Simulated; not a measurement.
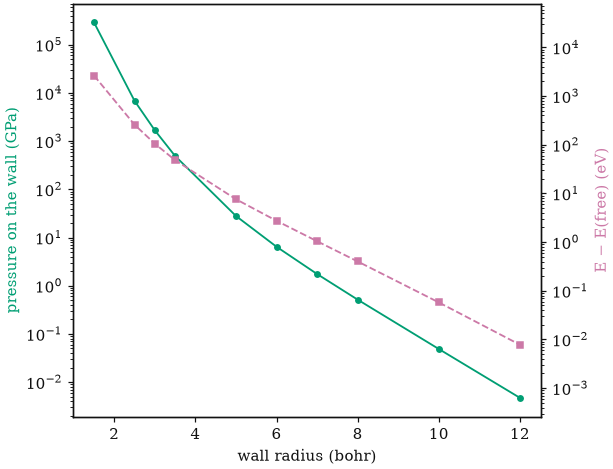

Atomic berkelium (Bk); electrons: [Rn] 5f9 7s2 (high spin). It is put inside a hard spherical wall of varying radius. Method: scalar-relativistic Kohn-Sham, PBE, spin-polarised, spherical densities, finite nucleus; computed with the in-house radial solver. The plot shows the pressure on the wall (left axis) and the energy above the free species (right axis).

How do pressure and energy grow as the wall closes in?

Answer. The pressure grows from 0.0047 GPa at 12 bohr through 6.4 GPa at 6 bohr to 290000 GPa at 1.5 bohr, and the energy above the free species from 0.00778 eV through 2.74 eV to 2653 eV. The pressure is −dE/dV with V = 4πR³/3.

Time and hardware: 11 timed runs behind this took 0.31 to 0.39 s of wall time each (median 0.36 s), on one thread (processor not recorded).
